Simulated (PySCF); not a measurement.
# Geometry relaxation, with input and output: SiH3Br (charge +1)

SiH3Br, charge +1, multiplicity 2, computed with HF/6-31G*, UHF (PySCF 2.14.0).

The atoms were displaced at random from an optimised geometry. The geometry is that of the parent species in another charge or spin state. Figures and captions count atoms from 1; the log counts them from 0 in places.

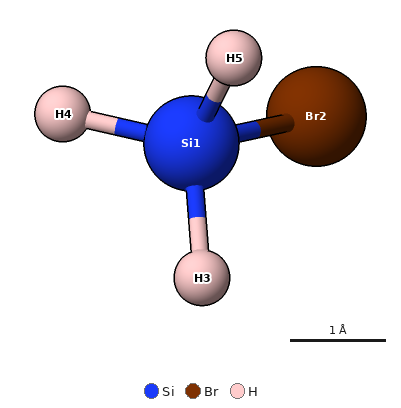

Fig. 1: The starting structure (ball-and-stick view, seen at a tilt; atoms are numbered from 1 in the order of the input). Bond lengths as drawn: Br–Si 2.21 Å and H–Si 1.43 to 1.49 Å.

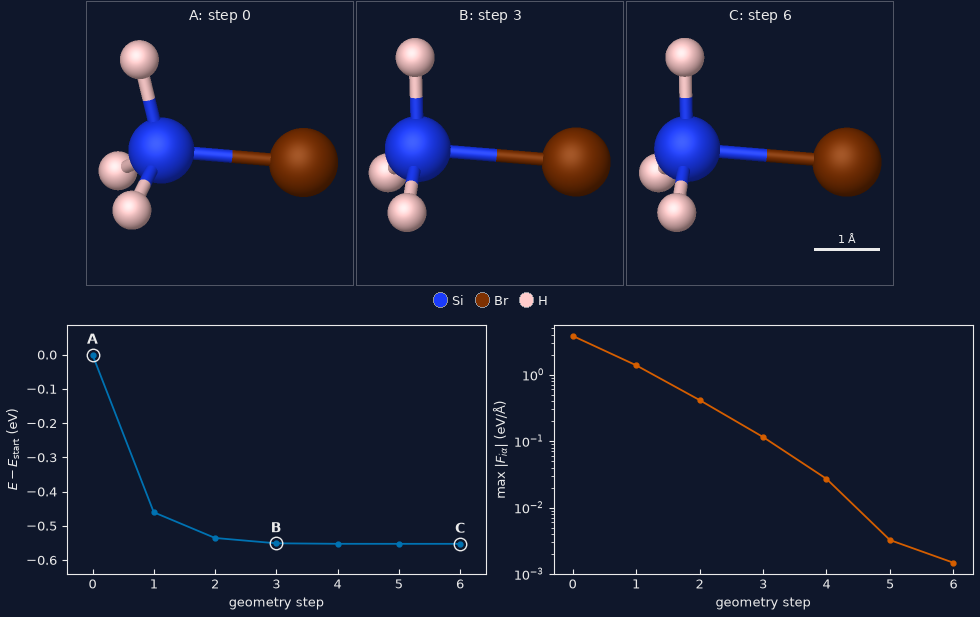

Fig. 2: Frames of the relaxation (ball-and-stick view, seen at a tilt) above the curves, on which the letters mark them (steps are counted from 0).

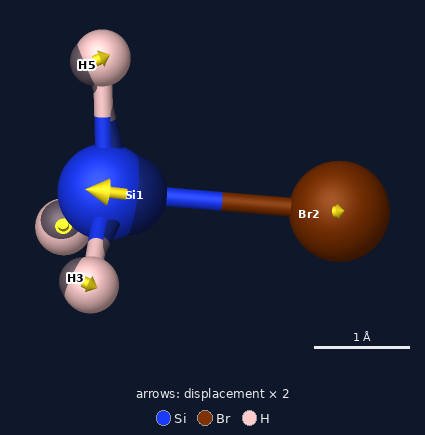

Fig. 3: Start (faint) and end (solid) with the displacements as yellow arrows, magnified 2 times (ball-and-stick view, seen at a tilt). The two geometries are laid on each other by the best rigid fit. After 6 geometry steps the energy has fallen by 0.552 eV. Largest force component: 3.8 eV/Å at the start, 0.0015 eV/Å at the end. Si1 moves most after the best rigid fit: 0.22 Å. By element the largest moves are Si 0.22 Å, H 0.09 Å, Br 0.06 Å. Among the contacts that change: Si1–Br2 2.210 → 2.481 Å, Si1–H3 1.495 → 1.455 Å, Si1–H5 1.492 → 1.455 Å, Si1–H4 1.430 → 1.453 Å. Among the angles that change: Br2–Si1–H5 109.3° → 97.5°, Br2–Si1–H3 109.2° → 97.4°, Br2–Si1–H4 110.5° → 100.8°. (Atoms are counted from 1 in the order of the input.)

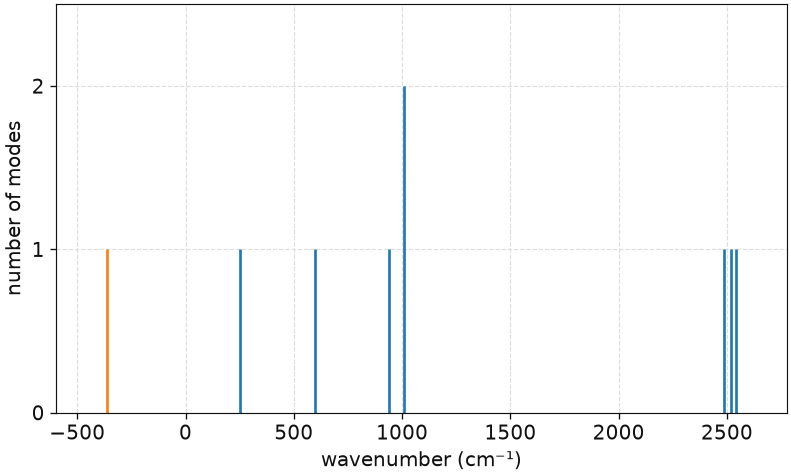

Fig. 4: Harmonic vibrational wavenumbers from the force constants; neighbouring modes closer than 13 cm⁻¹ are counted in one stick, and imaginary ones are drawn at negative wavenumbers. 9 modes from 364i to 2543 cm⁻¹, 1 imaginary beyond 8i (364i cm⁻¹): a first-order saddle point, if the geometry is stationary.

The input that produced these results follows, with the program's output.

**Input file (job.py)**
```python
import numpy
from pyscf import gto, scf, symm
from pyscf.hessian import thermo
from pyscf.geomopt.geometric_solver import kernel as optimise

molecule = gto.M(
    atom='''
Si    -0.250183     0.081198    -0.081196
Br     3.516304    -1.333568     1.040912
H     -2.020510    -0.157203     2.107039
H     -1.185969    -1.301437    -2.206979
H     -0.055692     2.807538    -0.773208
''',
    unit='bohr',
    spin=1,
    basis='6-31g*',
    max_memory=1860,
    verbose=3,
    charge=1,
)

myscf = scf.UHF(molecule)
myscf.conv_tol = 1e-10
myscf = myscf.newton()
converged, mol_eq = optimise(myscf, maxsteps=80)
print('converged:', converged)
print(mol_eq.tostring())

myscf.reset(mol_eq)
molecule = mol_eq
myscf.kernel()
energy = myscf.e_tot
print('Final energy', energy)
hess = myscf.Hessian().kernel()
modes = thermo.harmonic_analysis(molecule, hess)
print('frequencies (1/cm)', numpy.round(modes['freq_wavenumber'], 1))
symm.geom.TOLERANCE = 1e-3  # for the symmetry number
th = thermo.thermo(myscf, modes['freq_au'], 298.15, 101325)
thermo.dump_thermo(molecule, th)
```

Command:
```bash
OMP_NUM_THREADS=1 python job.py
```

**What the program printed**
```
#|     Arguments passed to driver run_optimizer():      |#
customengine              <pyscf.geomopt.geometric_solver.PySCFEngine object>
maxiter                   80
----------------------------------------------------------
Custom engine selected.
Bonds will be generated from interatomic distances less than 1.20 times sum of covalent radii
15 internal coordinates being used (instead of 15 Cartesians)
Internal coordinate system (atoms numbered from 1):
Distance 1-2
Distance 1-3
Distance 1-4
Distance 1-5
Angle 2-1-3
Angle 2-1-4
Angle 2-1-5
Angle 3-1-4
Angle 3-1-5
Angle 4-1-5
Translation-X 1-5
Translation-Y 1-5
Translation-Z 1-5
Rotation-A 1-5
Rotation-B 1-5
Rotation-C 1-5
<class 'geometric.internal.Distance'> : 4
<class 'geometric.internal.Angle'> : 6
<class 'geometric.internal.TranslationX'> : 1
<class 'geometric.internal.TranslationY'> : 1
<class 'geometric.internal.TranslationZ'> : 1
<class 'geometric.internal.RotationA'> : 1
<class 'geometric.internal.RotationB'> : 1
<class 'geometric.internal.RotationC'> : 1
> ===== Optimization Info: ====
> Job type: Energy minimization
> Maximum number of optimization cycles: 80
> Initial / maximum trust radius (Angstrom): 0.100 / 0.300
> Convergence Criteria:
> Will converge when all 5 criteria are reached:
>  |Delta-E| < 1.00e-06
>  RMS-Grad  < 3.00e-04
>  Max-Grad  < 4.50e-04
>  RMS-Disp  < 1.20e-03
>  Max-Disp  < 1.80e-03
> === End Optimization Info ===

Geometry optimization cycle 1
Cartesian coordinates (Angstrom)
 Atom        New coordinates             dX        dY        dZ
  Si  -0.132391   0.042968  -0.042967    0.000000  0.000000  0.000000
  Br   1.860748  -0.705694   0.550827    0.000000  0.000000  0.000000
   H  -1.069208  -0.083188   1.114997    0.000000  0.000000  0.000000
   H  -0.627588  -0.688691  -1.167883    0.000000  0.000000  0.000000
   H  -0.029471   1.485685  -0.409164    0.000000  0.000000  0.000000

WARN: HOMO -0.356480908659541 >= LUMO -0.356480908659541

converged SCF energy = -2862.42464006128  <S^2> = 0.75862891  2S+1 = 2.0086104
--------------- SecondOrderUHF_Scanner gradients ---------------
         x                y                z
0 Si     0.0748389382    -0.0426586417     0.0070479890
1 Br    -0.0381110840     0.0129133205    -0.0126236657
2 H    -0.0180361039     0.0048209106     0.0023764917
3 H    -0.0053998184     0.0137177751     0.0092217057
4 H    -0.0132919319     0.0112066355    -0.0060225206
----------------------------------------------
cycle 1: E = -2862.42464006  dE = -2862.42  norm(grad) = 0.101212
Step    0 : Gradient = 4.526e-02/8.643e-02 (rms/max) Energy = -2862.4246400613
Hessian Eigenvalues: 5.00000e-02 5.00000e-02 5.00000e-02 ... 1.72180e-01 1.84857e-01 2.03343e-01

Geometry optimization cycle 2
Cartesian coordinates (Angstrom)
 Atom        New coordinates             dX        dY        dZ
  Si  -0.250484   0.093497  -0.075475   -0.118093  0.050529 -0.032508
  Br   1.851636  -0.678600   0.571330   -0.009112  0.027093  0.020503
   H  -1.012576  -0.107139   1.148063    0.056632 -0.023950  0.033066
   H  -0.628640  -0.743638  -1.213692   -0.001052 -0.054947 -0.045809
   H   0.042155   1.486961  -0.384417    0.071626  0.001275  0.024747
converged SCF energy = -2862.44155508969  <S^2> = 0.7574098  2S+1 = 2.0073961
--------------- SecondOrderUHF_Scanner gradients ---------------
         x                y                z
0 Si     0.0270174084    -0.0089262788     0.0107397567
1 Br    -0.0168321212     0.0060515307    -0.0052969210
2 H    -0.0024014212     0.0025252102    -0.0021826234
3 H    -0.0037709139    -0.0002146140    -0.0031781669
4 H    -0.0040129521     0.0005641518    -0.0000820454
----------------------------------------------
cycle 2: E = -2862.44155509  dE = -0.016915  norm(grad) = 0.0364782
Step    1 : Displace = 8.310e-02/1.325e-01 (rms/max) Trust = 1.000e-01 (=) Grad = 1.631e-02/3.041e-02 (rms/max) E (change) = -2862.4415550897 (-1.692e-02) Quality = 1.330
Hessian Eigenvalues: 5.00000e-02 5.00000e-02 5.00000e-02 ... 1.72256e-01 1.79105e-01 2.15000e-01

Geometry optimization cycle 3
Cartesian coordinates (Angstrom)
 Atom        New coordinates             dX        dY        dZ
  Si  -0.327844   0.126281  -0.097433   -0.077360  0.032784 -0.021958
  Br   1.851701  -0.674531   0.574583    0.000065  0.004069  0.003253
   H  -0.995204  -0.134577   1.171457    0.017372 -0.027438  0.023394
   H  -0.609060  -0.758317  -1.212486    0.019580 -0.014679  0.001206
   H   0.082496   1.492224  -0.390311    0.040341  0.005264 -0.005894
converged SCF energy = -2862.44431379495  <S^2> = 0.7572758  2S+1 = 2.0072626
--------------- SecondOrderUHF_Scanner gradients ---------------
         x                y                z
0 Si     0.0025209549    -0.0017607140    -0.0007917802
1 Br    -0.0080873605     0.0031565324    -0.0023239122
2 H     0.0015312151    -0.0009597264     0.0015159598
3 H     0.0018280090    -0.0001928554     0.0010935376
4 H     0.0022071815    -0.0002432366     0.0005061950
----------------------------------------------
cycle 3: E = -2862.44431379  dE = -0.00275871  norm(grad) = 0.0103042
Step    2 : Displace = 4.788e-02/8.684e-02 (rms/max) Trust = 1.414e-01 (+) Grad = 4.608e-03/8.987e-03 (rms/max) E (change) = -2862.4443137950 (-2.759e-03) Quality = 1.003
Hessian Eigenvalues: 5.00000e-02 5.00000e-02 5.00000e-02 ... 1.77357e-01 2.10248e-01 2.22863e-01

Geometry optimization cycle 4
Cartesian coordinates (Angstrom)
 Atom        New coordinates             dX        dY        dZ
  Si  -0.321278   0.125012  -0.094240    0.006565 -0.001269  0.003193
  Br   1.894342  -0.692448   0.585736    0.042641 -0.017917  0.011154
   H  -1.010557  -0.127051   1.161762   -0.015353  0.007526 -0.009695
   H  -0.623845  -0.749769  -1.213020   -0.014785  0.008547 -0.000534
   H   0.063429   1.495337  -0.394429   -0.019067  0.003113 -0.004118
converged SCF energy = -2862.44488663656  <S^2> = 0.75729506  2S+1 = 2.0072818
--------------- SecondOrderUHF_Scanner gradients ---------------
         x                y                z
0 Si     0.0022475298    -0.0011440746     0.0002212824
1 Br    -0.0020524946     0.0009103810    -0.0004759210
2 H     0.0000775705    -0.0000463282    -0.0002400453
3 H    -0.0002281754     0.0005241507     0.0004812613
4 H    -0.0000444304    -0.0002441289     0.0000134226
----------------------------------------------
cycle 4: E = -2862.44488664  dE = -0.000572842  norm(grad) = 0.00351614
Step    3 : Displace = 2.602e-02/4.754e-02 (rms/max) Trust = 2.000e-01 (+) Grad = 1.572e-03/2.532e-03 (rms/max) E (change) = -2862.4448866366 (-5.728e-04) Quality = 1.136
Hessian Eigenvalues: 5.00000e-02 5.00000e-02 5.00000e-02 ... 1.76803e-01 2.15223e-01 2.41523e-01

Geometry optimization cycle 5
Cartesian coordinates (Angstrom)
 Atom        New coordinates             dX        dY        dZ
  Si  -0.327818   0.128683  -0.094766   -0.006540  0.003671 -0.000527
  Br   1.904561  -0.698735   0.586384    0.010219 -0.006287  0.000647
   H  -1.013963  -0.125583   1.162981   -0.003406  0.001468  0.001219
   H  -0.621521  -0.751681  -1.213753    0.002323 -0.001912 -0.000733
   H   0.060833   1.498397  -0.395035   -0.002596  0.003060 -0.000606
converged SCF energy = -2862.44494085272  <S^2> = 0.75729772  2S+1 = 2.0072845
--------------- SecondOrderUHF_Scanner gradients ---------------
         x                y                z
0 Si     0.0005265893    -0.0000795198     0.0002558544
1 Br    -0.0003387095     0.0001913948    -0.0000500281
2 H    -0.0000487062    -0.0000962669    -0.0000077587
3 H    -0.0001868384    -0.0000514305    -0.0001262302
4 H     0.0000476648     0.0000358224    -0.0000718373
----------------------------------------------
cycle 5: E = -2862.44494085  dE = -5.42162e-05  norm(grad) = 0.000759502
Step    4 : Displace = 6.960e-03/1.199e-02 (rms/max) Trust = 2.828e-01 (+) Grad = 3.397e-04/5.908e-04 (rms/max) E (change) = -2862.4449408527 (-5.422e-05) Quality = 1.167
Hessian Eigenvalues: 5.00000e-02 5.00000e-02 5.00000e-02 ... 1.79328e-01 2.18235e-01 2.41392e-01

Geometry optimization cycle 6
Cartesian coordinates (Angstrom)
 Atom        New coordinates             dX        dY        dZ
  Si  -0.329630   0.129554  -0.095050   -0.001811  0.000871 -0.000284
  Br   1.906495  -0.700755   0.585903    0.001935 -0.002020 -0.000481
   H  -1.014623  -0.124511   1.163113   -0.000659  0.001072  0.000132
   H  -0.619609  -0.752145  -1.213344    0.001912 -0.000463  0.000409
   H   0.059457   1.498937  -0.394812   -0.001376  0.000540  0.000223
converged SCF energy = -2862.44494350819  <S^2> = 0.75729735  2S+1 = 2.0072841
--------------- SecondOrderUHF_Scanner gradients ---------------
         x                y                z
0 Si    -0.0000010230     0.0000455340     0.0000431671
1 Br     0.0000028001     0.0000249536     0.0000059416
2 H     0.0000088734    -0.0000315654    -0.0000568496
3 H    -0.0000289015     0.0000241557     0.0000226188
4 H     0.0000182509    -0.0000630778    -0.0000148779
----------------------------------------------
cycle 6: E = -2862.44494351  dE = -2.65547e-06  norm(grad) = 0.000123993
Step    5 : Displace = 2.002e-03/2.853e-03 (rms/max) Trust = 3.000e-01 (+) Grad = 5.545e-05/6.733e-05 (rms/max) E (change) = -2862.4449435082 (-2.655e-06) Quality = 1.068
Hessian Eigenvalues: 5.00000e-02 5.00000e-02 5.00000e-02 ... 1.83413e-01 2.19824e-01 2.40688e-01

Geometry optimization cycle 7
Cartesian coordinates (Angstrom)
 Atom        New coordinates             dX        dY        dZ
  Si  -0.329703   0.129596  -0.095122   -0.000074  0.000043 -0.000071
  Br   1.906509  -0.701234   0.585768    0.000013 -0.000479 -0.000134
   H  -1.014614  -0.124179   1.163312    0.000008  0.000332  0.000199
   H  -0.619072  -0.752399  -1.213422    0.000537 -0.000254 -0.000078
   H   0.058972   1.499296  -0.394727   -0.000485  0.000358  0.000085
converged SCF energy = -2862.44494361552  <S^2> = 0.75729775  2S+1 = 2.0072845
--------------- SecondOrderUHF_Scanner gradients ---------------
         x                y                z
0 Si    -0.0000211257    -0.0000091486     0.0000170961
1 Br     0.0000216298     0.0000098059    -0.0000029942
2 H    -0.0000204651    -0.0000104636     0.0000006108
3 H    -0.0000088063    -0.0000020477    -0.0000044865
4 H     0.0000287673     0.0000118540    -0.0000102262
----------------------------------------------
cycle 7: E = -2862.44494362  dE = -1.07331e-07  norm(grad) = 5.56637e-05
Step    6 : Displace = 4.772e-04/6.022e-04 (rms/max) Trust = 3.000e-01 (=) Grad = 2.489e-05/3.275e-05 (rms/max) E (change) = -2862.4449436155 (-1.073e-07) Quality = 1.239
Hessian Eigenvalues: 5.00000e-02 5.00000e-02 5.00000e-02 ... 1.83413e-01 2.19824e-01 2.40688e-01
Converged! =D

converged: True
Si         -0.32970347        0.12959628       -0.09512196
Br          1.90650861       -0.70123357        0.58576843
H          -1.01461425       -0.12417864        1.16331246
H          -0.61907245       -0.75239915       -1.21342190
H           0.05897182        1.49929550       -0.39472721

WARN: HOMO -0.371166107137264 >= LUMO -0.371166107137264

converged SCF energy = -2862.44494361552  <S^2> = 0.75729734  2S+1 = 2.0072841
Final energy -2862.4449436155164
frequencies (1/cm) [   0. +363.9j  252.3  +0.j   598.8  +0.j   941.8  +0.j  1004.6  +0.j
 1014.5  +0.j  2485.4  +0.j  2519.2  +0.j  2542.8  +0.j ]
temperature 298.1500 [K]
pressure 101325.00 [Pa]
Rotational constants [GHz] 80.85556 3.52405 3.52368
Symmetry number 1
Zero-point energy (ZPE) 0.02588 [Eh]   67944.118 [J/mol]
                           tot       elec      trans        rot        vib
Entropy [J/mol/K]       280.988      5.763    167.483     97.428     10.313
Cv [J/mol/K]             41.584      0.000     12.472     12.472     16.641
Cp [J/mol/K]             49.899      0.000     20.786     12.472     16.641
Internal energy [J/mol]                      3718.434   3718.434  69942.604
Internal energy [Eh]   -2862.41547  -2862.44494
Enthalpy [J/mol]                             6197.391   3718.434  69942.604
Enthalpy [Eh]          -2862.41453
Gibbs free energy [J/mol]                  -43737.690 -25329.821  66867.665
Gibbs free energy [Eh] -2862.44644
```

**Trajectory as extended XYZ (Å, eV, eV/Å), 7 frames, from step=0 to step=6**
```
5
Properties=species:S:1:pos:R:3:forces:R:3 step=0 energy=-77890.54248
Si   -0.1324    0.0430   -0.0430   -3.8484   2.1936  -0.3624
Br    1.8607   -0.7057    0.5508    1.9598  -0.6640   0.6491
H    -1.0692   -0.0832    1.1150    0.9275  -0.2479  -0.1222
H    -0.6276   -0.6887   -1.1679    0.2777  -0.7054  -0.4742
H    -0.0295    1.4857   -0.4092    0.6835  -0.5763   0.3097
5
Properties=species:S:1:pos:R:3:forces:R:3 step=1 energy=-77891.00276
Si   -0.2505    0.0935   -0.0755   -1.3893   0.4590  -0.5523
Br    1.8516   -0.6786    0.5713    0.8655  -0.3112   0.2724
H    -1.0126   -0.1071    1.1481    0.1235  -0.1299   0.1122
H    -0.6286   -0.7436   -1.2137    0.1939   0.0110   0.1634
H     0.0422    1.4870   -0.3844    0.2064  -0.0290   0.0042
5
Properties=species:S:1:pos:R:3:forces:R:3 step=2 energy=-77891.07783
Si   -0.3278    0.1263   -0.0974   -0.1296   0.0905   0.0407
Br    1.8517   -0.6745    0.5746    0.4159  -0.1623   0.1195
H    -0.9952   -0.1346    1.1715   -0.0787   0.0494  -0.0780
H    -0.6091   -0.7583   -1.2125   -0.0940   0.0099  -0.0562
H     0.0825    1.4922   -0.3903   -0.1135   0.0125  -0.0260
5
Properties=species:S:1:pos:R:3:forces:R:3 step=3 energy=-77891.09342
Si   -0.3213    0.1250   -0.0942   -0.1156   0.0588  -0.0114
Br    1.8943   -0.6924    0.5857    0.1055  -0.0468   0.0245
H    -1.0106   -0.1271    1.1618   -0.0040   0.0024   0.0123
H    -0.6238   -0.7498   -1.2130    0.0117  -0.0270  -0.0247
H     0.0634    1.4953   -0.3944    0.0023   0.0126  -0.0007
5
Properties=species:S:1:pos:R:3:forces:R:3 step=4 energy=-77891.09489
Si   -0.3278    0.1287   -0.0948   -0.0271   0.0041  -0.0132
Br    1.9046   -0.6987    0.5864    0.0174  -0.0098   0.0026
H    -1.0140   -0.1256    1.1630    0.0025   0.0050   0.0004
H    -0.6215   -0.7517   -1.2138    0.0096   0.0026   0.0065
H     0.0608    1.4984   -0.3950   -0.0025  -0.0018   0.0037
5
Properties=species:S:1:pos:R:3:forces:R:3 step=5 energy=-77891.09497
Si   -0.3296    0.1296   -0.0950    0.0001  -0.0023  -0.0022
Br    1.9065   -0.7008    0.5859   -0.0001  -0.0013  -0.0003
H    -1.0146   -0.1245    1.1631   -0.0005   0.0016   0.0029
H    -0.6196   -0.7521   -1.2133    0.0015  -0.0012  -0.0012
H     0.0595    1.4989   -0.3948   -0.0009   0.0032   0.0008
5
Properties=species:S:1:pos:R:3:forces:R:3 step=6 energy=-77891.09497
Si   -0.3297    0.1296   -0.0951    0.0011   0.0005  -0.0009
Br    1.9065   -0.7012    0.5858   -0.0011  -0.0005   0.0002
H    -1.0146   -0.1242    1.1633    0.0011   0.0005   0.0000
H    -0.6191   -0.7524   -1.2134    0.0005   0.0001   0.0002
H     0.0590    1.4993   -0.3947   -0.0015  -0.0006   0.0005
```

**Summary**

| quantity | value |
| --- | --- |
| outcome | converged |
| total energy | −2862.444944 hartree |
| basis functions | 56 |
| ⟨S²⟩ | 0.757 |
| zero-point energy | 0.025879 hartree |
| wavenumbers, lowest and highest | 364i and 2543 cm⁻¹ |
| hardware | 1 thread of Arm Neoverse V2, 24 GiB of memory available, shared host |
| wall time | 60 s |
| peak memory | 0.15 GiB |

Further notes kept with the run: dipole of an ion depends on the origin.
